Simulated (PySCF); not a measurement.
# CH3N (methanimine): BCCD(T)/STO-3G

Aim: the energy change on altering one bond length of CH3N (methanimine) at BCCD(T)/STO-3G, from 2 runs. 

The calculation is run with PySCF 2.14.0.

7 further runs of the same task are left out: 7 set aside as unsound or not needed.

**1. The system as given**

CH3N: 5 atoms, total charge 0, spin state singlet. As SMILES, `C=N`. Geometry: relaxed at PBE0-D4/def2-TZVP.

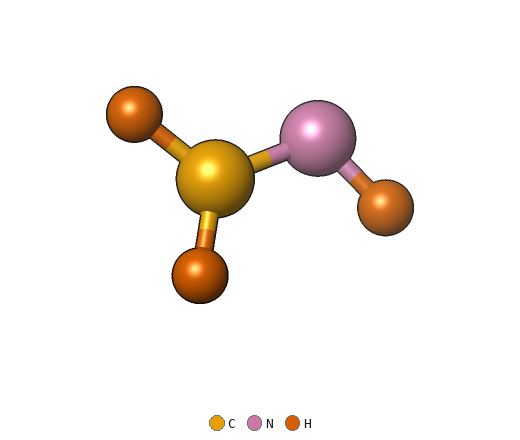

The structure, seen from a chosen angle (carbon amber, nitrogen pink, hydrogen orange).

**2. A single-point energy at BCCD(T)/STO-3G**

geometry.xyz reads:

```xyz
5
CH3N
C     -0.037200    -0.386500     0.038000
N      0.623200     0.654300    -0.225900
H     -1.090200    -0.400600     0.342700
H      0.457500    -1.356900    -0.036200
H      0.046700     1.489800    -0.118600
```

job.py reads:

```python
from pyscf import gto, cc
from pyscf.cc.bccd import bccd_kernel_

mol = gto.M(
    atom='geometry.xyz',
    charge=0,
    verbose=4,
    basis='sto-3g',
    max_memory=1860,
    spin=0,
)

myscf = mol.RHF()
myscf.conv_tol = 1e-10
myscf.kernel()
if not myscf.converged:
    myscf = myscf.newton().run(myscf.mo_coeff, myscf.mo_occ)

mycc = cc.CCSD(myscf, frozen=2).run()
mycc = bccd_kernel_(mycc, diis=True)
e_t = mycc.ccsd_t()
energy = mycc.e_tot + e_t
print('Final energy', energy)
```

Command:

```
$ OMP_NUM_THREADS=1 python job.py
```

Log:

```text
PySCF version 2.14.0

[INPUT] num. atoms = 5
[INPUT] num. electrons = 16
[INPUT] charge = 0
[INPUT] spin (= nelec alpha-beta = 2S) = 0
[INPUT] symmetry False subgroup None
[INPUT] Mole.unit = angstrom
[INPUT] Symbol           X                Y                Z      unit          X                Y                Z       unit  Magmom
[INPUT]  1 C     -0.037200000000  -0.386500000000   0.038000000000 AA   -0.070297811834  -0.730379147144   0.071809592733 Bohr   0.0
[INPUT]  2 N      0.623200000000   0.654300000000  -0.225900000000 AA    1.177677320829   1.236447803303  -0.426889131539 Bohr   0.0
[INPUT]  3 H     -1.090200000000  -0.400600000000   0.342700000000 AA   -2.060179421001  -0.757024285501   0.647609142888 Bohr   0.0
[INPUT]  4 H      0.457500000000  -1.356900000000  -0.036200000000 AA    0.864549701989  -2.564169378422  -0.068408085709 Bohr   0.0
[INPUT]  5 H      0.046700000000   1.489800000000  -0.118600000000 AA    0.088250210017   2.815313980377  -0.224121518373 Bohr   0.0

nuclear repulsion = 33.0519172009663
number of shells = 9
number of NR pGTOs = 39
number of NR cGTOs = 13
basis = sto-3g
ecp = {}

******** <class 'pyscf.scf.hf.RHF'> ********
method = RHF
initial guess = minao
damping factor = 0
level_shift factor = 0
DIIS = <class 'pyscf.scf.diis.CDIIS'>
diis_start_cycle = 1
diis_space = 8
diis_damp = 0
SCF conv_tol = 1e-10
SCF conv_tol_grad = None
SCF max_cycles = 50
direct_scf = True
direct_scf_tol = 1e-13
Set gradient conv threshold to 1e-05
Initial guess from minao.
init E= -93.0032572526661
  HOMO = -0.237043504462761  LUMO = 0.147276677101776  gap/eV = 10.45788
cycle= 1 E= -92.7706755626262  delta_E= 0.233  |g|= 0.376  |ddm|= 2.73
  HOMO = -0.26630723416145  LUMO = 0.305026446341758  gap/eV = 15.54678
cycle= 2 E= -92.8075639172316  delta_E= -0.0369  |g|= 0.232  |ddm|= 0.668
  HOMO = -0.346100225727507  LUMO = 0.298657192689455  gap/eV = 17.54474
cycle= 3 E= -92.8212982287289  delta_E= -0.0137  |g|= 0.0292  |ddm|= 0.255
  HOMO = -0.356223516519894  LUMO = 0.298098271610535  gap/eV = 17.80500
cycle= 4 E= -92.8218855481423  delta_E= -0.000587  |g|= 0.00982  |ddm|= 0.0785
  HOMO = -0.357072732820567  LUMO = 0.299099889889785  gap/eV = 17.85537
cycle= 5 E= -92.8219476214884  delta_E= -6.21e-05  |g|= 0.00231  |ddm|= 0.0267
  HOMO = -0.358154491748125  LUMO = 0.298762942079655  gap/eV = 17.87563
cycle= 6 E= -92.8219509682966  delta_E= -3.35e-06  |g|= 0.000158  |ddm|= 0.00703
  HOMO = -0.358144218842122  LUMO = 0.298796060031631  gap/eV = 17.87626
cycle= 7 E= -92.8219509804576  delta_E= -1.22e-08  |g|= 1.84e-05  |ddm|= 0.000395
  HOMO = -0.358142014879766  LUMO = 0.298787373797427  gap/eV = 17.87596
cycle= 8 E= -92.8219509806676  delta_E= -2.1e-10  |g|= 2.86e-06  |ddm|= 5.89e-05
  HOMO = -0.358142577861348  LUMO = 0.298788999305061  gap/eV = 17.87602
cycle= 9 E= -92.8219509806736  delta_E= -5.98e-12  |g|= 4.02e-07  |ddm|= 9.86e-06
  HOMO = -0.35814259411588  LUMO = 0.298788745373646  gap/eV = 17.87601
Extra cycle  E= -92.8219509806737  delta_E= -1.28e-13  |g|= 1.44e-07  |ddm|= 8.7e-07
converged SCF energy = -92.8219509806737

******** <class 'pyscf.cc.ccsd.CCSD'> ********
CC2 = 0
CCSD nocc = 6, nmo = 11
frozen orbitals 2
max_cycle = 50
direct = 0
conv_tol = 1e-07
conv_tol_normt = 1e-05
diis_space = 6
diis_start_cycle = 0
diis_start_energy_diff = 1e+09
Init t2, MP2 energy = -92.9413393340765  E_corr(MP2) -0.119388353402775
Init E_corr(CCSD) = -0.119388353402784
cycle = 1  E_corr(CCSD) = -0.138722138445885  dE = -0.019333785  norm(t1,t2) = 0.0521909
cycle = 2  E_corr(CCSD) = -0.145770934478275  dE = -0.00704879603  norm(t1,t2) = 0.0227685
cycle = 3  E_corr(CCSD) = -0.151009005462868  dE = -0.00523807098  norm(t1,t2) = 0.0114096
cycle = 4  E_corr(CCSD) = -0.151247502597436  dE = -0.000238497135  norm(t1,t2) = 0.0019903
cycle = 5  E_corr(CCSD) = -0.151146070377729  dE = 0.00010143222  norm(t1,t2) = 0.00062545
cycle = 6  E_corr(CCSD) = -0.151141995377619  dE = 4.07500011e-06  norm(t1,t2) = 8.09114e-05
cycle = 7  E_corr(CCSD) = -0.15114357500556  dE = -1.57962794e-06  norm(t1,t2) = 2.75291e-05
cycle = 8  E_corr(CCSD) = -0.151144305765139  dE = -7.30759579e-07  norm(t1,t2) = 7.97912e-06
cycle = 9  E_corr(CCSD) = -0.151144631576315  dE = -3.25811176e-07  norm(t1,t2) = 2.15268e-06
cycle = 10  E_corr(CCSD) = -0.151144601064565  dE = 3.05117504e-08  norm(t1,t2) = 5.07545e-07
CCSD converged
E(CCSD) = -92.97309558173831  E_corr = -0.1511446010645645
BCCD loop starts.

******** <class 'pyscf.cc.ccsd.CCSD'> ********
CC2 = 0
CCSD nocc = 6, nmo = 11
frozen orbitals 2
max_cycle = 50
direct = 0
conv_tol = 1e-07
conv_tol_normt = 1e-05
diis_space = 6
diis_start_cycle = 0
diis_start_energy_diff = 1e+09
Init E_corr(CCSD) = -0.150981565030539
cycle = 1  E_corr(CCSD) = -0.152238089246682  dE = -0.00125652422  norm(t1,t2) = 0.0194056
cycle = 2  E_corr(CCSD) = -0.151716922811559  dE = 0.000521166435  norm(t1,t2) = 0.00286982
cycle = 3  E_corr(CCSD) = -0.151755597619623  dE = -3.86748081e-05  norm(t1,t2) = 0.00135129
cycle = 4  E_corr(CCSD) = -0.15172630352519  dE = 2.92940944e-05  norm(t1,t2) = 0.000492598
cycle = 5  E_corr(CCSD) = -0.151729262859962  dE = -2.95933477e-06  norm(t1,t2) = 7.19331e-05
cycle = 6  E_corr(CCSD) = -0.151730909924223  dE = -1.64706426e-06  norm(t1,t2) = 2.21857e-05
cycle = 7  E_corr(CCSD) = -0.15173135031324  dE = -4.40389017e-07  norm(t1,t2) = 5.1831e-06
cycle = 8  E_corr(CCSD) = -0.151731549385023  dE = -1.99071783e-07  norm(t1,t2) = 1.33282e-06
cycle = 9  E_corr(CCSD) = -0.15173162216481  dE = -7.27797869e-08  norm(t1,t2) = 3.95467e-07
CCSD converged
E(CCSD) = -92.97294278524492  E_corr = -0.1517316221648102
BCC iter:    0  E:     -92.972942785245  dE:    1.528e-04  |t1|:    3.539e-03

******** <class 'pyscf.cc.ccsd.CCSD'> ********
CC2 = 0
CCSD nocc = 6, nmo = 11
frozen orbitals 2
max_cycle = 50
direct = 0
conv_tol = 1e-07
conv_tol_normt = 1e-05
diis_space = 6
diis_start_cycle = 0
diis_start_energy_diff = 1e+09
Init E_corr(CCSD) = -0.151647382702744
cycle = 1  E_corr(CCSD) = -0.151518761067941  dE = 0.000128621635  norm(t1,t2) = 0.00400867
cycle = 2  E_corr(CCSD) = -0.151579260078676  dE = -6.04990107e-05  norm(t1,t2) = 0.000309546
cycle = 3  E_corr(CCSD) = -0.151576112749939  dE = 3.14732874e-06  norm(t1,t2) = 0.00010185
cycle = 4  E_corr(CCSD) = -0.151579324133332  dE = -3.21138339e-06  norm(t1,t2) = 3.30533e-05
cycle = 5  E_corr(CCSD) = -0.151579388906989  dE = -6.47736563e-08  norm(t1,t2) = 5.01458e-06
CCSD converged
E(CCSD) = -92.97295900438867  E_corr = -0.1515793889069885
BCC iter:    1  E:     -92.972959004389  dE:   -1.622e-05  |t1|:    4.945e-04

******** <class 'pyscf.cc.ccsd.CCSD'> ********
CC2 = 0
CCSD nocc = 6, nmo = 11
frozen orbitals 2
max_cycle = 50
direct = 0
conv_tol = 1e-07
conv_tol_normt = 1e-05
diis_space = 6
diis_start_cycle = 0
diis_start_energy_diff = 1e+09
Init E_corr(CCSD) = -0.151585474559083
cycle = 1  E_corr(CCSD) = -0.151602097919446  dE = -1.66233604e-05  norm(t1,t2) = 0.000500821
cycle = 2  E_corr(CCSD) = -0.151594618057217  dE = 7.47986223e-06  norm(t1,t2) = 3.554e-05
cycle = 3  E_corr(CCSD) = -0.151595133039449  dE = -5.14982231e-07  norm(t1,t2) = 1.12185e-05
cycle = 4  E_corr(CCSD) = -0.151594861243141  dE = 2.71796308e-07  norm(t1,t2) = 3.71135e-06
cycle = 5  E_corr(CCSD) = -0.151594870228935  dE = -8.9857938e-09  norm(t1,t2) = 5.19675e-07
CCSD converged
E(CCSD) = -92.97295689403919  E_corr = -0.1515948702289345
BCC iter:    2  E:     -92.972956894039  dE:    2.110e-06  |t1|:    9.383e-06
CCSD(T) correction = -0.00113050083648192
Final energy -92.9740873948756
```

Wall time 0.78 s (1 thread of Intel Xeon Platinum 8488C (Sapphire Rapids), shared host); peak memory 0.12 GiB.

**3. The distorted shape**

start.xyz reads:

```xyz
5
CH3N
C     -0.630821     0.777943     0.127037
N      0.029579     1.818743    -0.136863
H     -1.683821     0.763843     0.431737
H      0.457500    -1.356900    -0.036200
H     -0.546921     2.654243    -0.029563
```

job.py reads:

```python
from pyscf import gto, cc
from pyscf.cc.bccd import bccd_kernel_

mol = gto.M(
    atom='start.xyz',
    max_memory=1860,
    charge=0,
    verbose=3,
    basis='sto-3g',
)

hf = mol.RHF()
hf.conv_tol = 1e-10
hf.kernel()
if not hf.converged:
    hf = hf.newton().run(hf.mo_coeff, hf.mo_occ)

mycc = cc.CCSD(hf, frozen=2).run()
mycc = bccd_kernel_(mycc, diis=True)
e_t = mycc.ccsd_t()
e_final = mycc.e_tot + e_t
print('Final energy', e_final)
```

Command:

```
$ OMP_NUM_THREADS=1 python job.py
```

Log:

```text
converged SCF energy = -92.5063443621538
E(CCSD) = -92.78722537057527  E_corr = -0.2808810084214873
BCCD loop starts.

******** <class 'pyscf.cc.ccsd.CCSD'> ********
CC2 = 0
CCSD nocc = 6, nmo = 11
frozen orbitals 2
max_cycle = 50
direct = 0
conv_tol = 1e-07
conv_tol_normt = 1e-05
diis_space = 6
diis_start_cycle = 0
diis_start_energy_diff = 1e+09
Init E_corr(CCSD) = -0.280337978303486
cycle = 1  E_corr(CCSD) = -0.283876282462974  dE = -0.00353830416  norm(t1,t2) = 0.0407511
cycle = 2  E_corr(CCSD) = -0.282808691106004  dE = 0.00106759136  norm(t1,t2) = 0.007586
cycle = 3  E_corr(CCSD) = -0.283097585476594  dE = -0.000288894371  norm(t1,t2) = 0.00397914
cycle = 4  E_corr(CCSD) = -0.283074714384319  dE = 2.28710923e-05  norm(t1,t2) = 0.00155485
cycle = 5  E_corr(CCSD) = -0.28304420930301  dE = 3.05050813e-05  norm(t1,t2) = 0.000389954
cycle = 6  E_corr(CCSD) = -0.283025873959227  dE = 1.83353438e-05  norm(t1,t2) = 0.000165938
cycle = 7  E_corr(CCSD) = -0.283015557749252  dE = 1.031621e-05  norm(t1,t2) = 8.12484e-05
cycle = 8  E_corr(CCSD) = -0.28300951870151  dE = 6.03904774e-06  norm(t1,t2) = 3.69598e-05
cycle = 9  E_corr(CCSD) = -0.283007218759103  dE = 2.29994241e-06  norm(t1,t2) = 1.69213e-05
cycle = 10  E_corr(CCSD) = -0.28300635098048  dE = 8.67778623e-07  norm(t1,t2) = 5.37288e-06
cycle = 11  E_corr(CCSD) = -0.283006381673682  dE = -3.06932018e-08  norm(t1,t2) = 2.22118e-06
CCSD converged
E(CCSD) = -92.78719857856964  E_corr = -0.283006381673682
BCC iter:    0  E:     -92.787198578570  dE:    2.679e-05  |t1|:    8.631e-03

******** <class 'pyscf.cc.ccsd.CCSD'> ********
CC2 = 0
CCSD nocc = 6, nmo = 11
frozen orbitals 2
max_cycle = 50
direct = 0
conv_tol = 1e-07
conv_tol_normt = 1e-05
diis_space = 6
diis_start_cycle = 0
diis_start_energy_diff = 1e+09
Init E_corr(CCSD) = -0.282685910712547
cycle = 1  E_corr(CCSD) = -0.282307266958765  dE = 0.000378643754  norm(t1,t2) = 0.0108482
cycle = 2  E_corr(CCSD) = -0.282668106893622  dE = -0.000360839935  norm(t1,t2) = 0.00304255
cycle = 3  E_corr(CCSD) = -0.282565478309891  dE = 0.000102628584  norm(t1,t2) = 0.00224598
cycle = 4  E_corr(CCSD) = -0.282546544307066  dE = 1.89340028e-05  norm(t1,t2) = 0.000278866
cycle = 5  E_corr(CCSD) = -0.282541559610992  dE = 4.98469607e-06  norm(t1,t2) = 0.000135932
cycle = 6  E_corr(CCSD) = -0.282539542135839  dE = 2.01747515e-06  norm(t1,t2) = 4.60792e-05
cycle = 7  E_corr(CCSD) = -0.282538799894445  dE = 7.42241395e-07  norm(t1,t2) = 1.55738e-05
cycle = 8  E_corr(CCSD) = -0.282538614982078  dE = 1.84912367e-07  norm(t1,t2) = 4.90871e-06
cycle = 9  E_corr(CCSD) = -0.28253821833191  dE = 3.96650168e-07  norm(t1,t2) = 2.40743e-06
cycle = 10  E_corr(CCSD) = -0.282538035474313  dE = 1.82857597e-07  norm(t1,t2) = 9.7134e-07
cycle = 11  E_corr(CCSD) = -0.282537857001133  dE = 1.7847318e-07  norm(t1,t2) = 5.5616e-07
cycle = 12  E_corr(CCSD) = -0.282537834229857  dE = 2.27712763e-08  norm(t1,t2) = 2.14484e-07
CCSD converged
E(CCSD) = -92.78730333049873  E_corr = -0.2825378342298567
BCC iter:    1  E:     -92.787303330499  dE:   -1.048e-04  |t1|:    1.509e-03

******** <class 'pyscf.cc.ccsd.CCSD'> ********
CC2 = 0
CCSD nocc = 6, nmo = 11
frozen orbitals 2
max_cycle = 50
direct = 0
conv_tol = 1e-07
conv_tol_normt = 1e-05
diis_space = 6
diis_start_cycle = 0
diis_start_energy_diff = 1e+09
Init E_corr(CCSD) = -0.282557008375244
cycle = 1  E_corr(CCSD) = -0.282605154103322  dE = -4.81457281e-05  norm(t1,t2) = 0.00200619
cycle = 2  E_corr(CCSD) = -0.28256400888794  dE = 4.11452154e-05  norm(t1,t2) = 0.00077098
cycle = 3  E_corr(CCSD) = -0.282580469777575  dE = -1.64608896e-05  norm(t1,t2) = 0.000489534
cycle = 4  E_corr(CCSD) = -0.28258197847469  dE = -1.50869712e-06  norm(t1,t2) = 3.03713e-05
cycle = 5  E_corr(CCSD) = -0.282583410989721  dE = -1.43251503e-06  norm(t1,t2) = 1.77228e-05
cycle = 6  E_corr(CCSD) = -0.282583256061765  dE = 1.54927955e-07  norm(t1,t2) = 3.77178e-06
cycle = 7  E_corr(CCSD) = -0.282583336962273  dE = -8.09005076e-08  norm(t1,t2) = 2.37469e-06
CCSD converged
E(CCSD) = -92.78729068199205  E_corr = -0.2825833369622729
BCC iter:    2  E:     -92.787290681992  dE:    1.265e-05  |t1|:    2.892e-04

******** <class 'pyscf.cc.ccsd.CCSD'> ********
CC2 = 0
CCSD nocc = 6, nmo = 11
frozen orbitals 2
max_cycle = 50
direct = 0
conv_tol = 1e-07
conv_tol_normt = 1e-05
diis_space = 6
diis_start_cycle = 0
diis_start_energy_diff = 1e+09
Init E_corr(CCSD) = -0.282584294770712
cycle = 1  E_corr(CCSD) = -0.282588013922467  dE = -3.71915175e-06  norm(t1,t2) = 0.00043952
cycle = 2  E_corr(CCSD) = -0.282588286661317  dE = -2.7273885e-07  norm(t1,t2) = 0.00019909
cycle = 3  E_corr(CCSD) = -0.282586720516959  dE = 1.56614436e-06  norm(t1,t2) = 0.000107496
cycle = 4  E_corr(CCSD) = -0.282586927405517  dE = -2.06888558e-07  norm(t1,t2) = 5.38907e-06
cycle = 5  E_corr(CCSD) = -0.282586686511093  dE = 2.40894425e-07  norm(t1,t2) = 2.11551e-06
cycle = 6  E_corr(CCSD) = -0.282586659412718  dE = 2.70983745e-08  norm(t1,t2) = 3.27113e-07
CCSD converged
E(CCSD) = -92.78729097690223  E_corr = -0.2825866594127183
BCC iter:    3  E:     -92.787290976902  dE:   -2.949e-07  |t1|:    2.942e-05

******** <class 'pyscf.cc.ccsd.CCSD'> ********
CC2 = 0
CCSD nocc = 6, nmo = 11
frozen orbitals 2
max_cycle = 50
direct = 0
conv_tol = 1e-07
conv_tol_normt = 1e-05
diis_space = 6
diis_start_cycle = 0
diis_start_energy_diff = 1e+09
Init E_corr(CCSD) = -0.282586573319962
cycle = 1  E_corr(CCSD) = -0.282586087216116  dE = 4.86103846e-07  norm(t1,t2) = 3.95882e-05
cycle = 2  E_corr(CCSD) = -0.282586592351053  dE = -5.05134937e-07  norm(t1,t2) = 1.59404e-05
cycle = 3  E_corr(CCSD) = -0.282586531989945  dE = 6.03611079e-08  norm(t1,t2) = 7.14877e-06
CCSD converged
E(CCSD) = -92.78729122422666  E_corr = -0.282586531989945
BCC iter:    4  E:     -92.787291224227  dE:   -2.473e-07  |t1|:    1.512e-06
CCSD(T) correction = -0.0106110212678856
Final energy -92.79790224549458
```

Wall time 0.88 s (1 thread of Intel Xeon Platinum 8488C (Sapphire Rapids), shared host); peak memory 0.12 GiB.

**4. Outcome**

Level: BCCD(T)/STO-3G, 2 core orbitals frozen.

```
                                                         quantity         value
                                        first shape: total energy  -92.97409 Eh
         first shape: correlation energy (2 core orbitals frozen)    -152.1 mEh
                                      first shape: (T) correction     -1.13 mEh
                                    distorted shape: total energy  -92.79790 Eh
     distorted shape: correlation energy (2 core orbitals frozen)    -291.6 mEh
                                  distorted shape: (T) correction    -10.61 mEh
energy change with the C1–H4 bond stretched from 1.092 to 2.402 Å      4.794 eV
```

What this shows: With the C1–H4 bond stretched from 1.092 to 2.402 Å the energy rises by 4.79 eV (111 kcal/mol). The first shape isn't relaxed at this level, so the change isn't measured from a minimum. A restricted reference can't describe the breaking bond well at this length. The minimal basis adds a large error of its own. The triples (first shape) make up 0.7 % of the correlation energy. The triples (distorted shape) make up 3.6 % of the correlation energy.
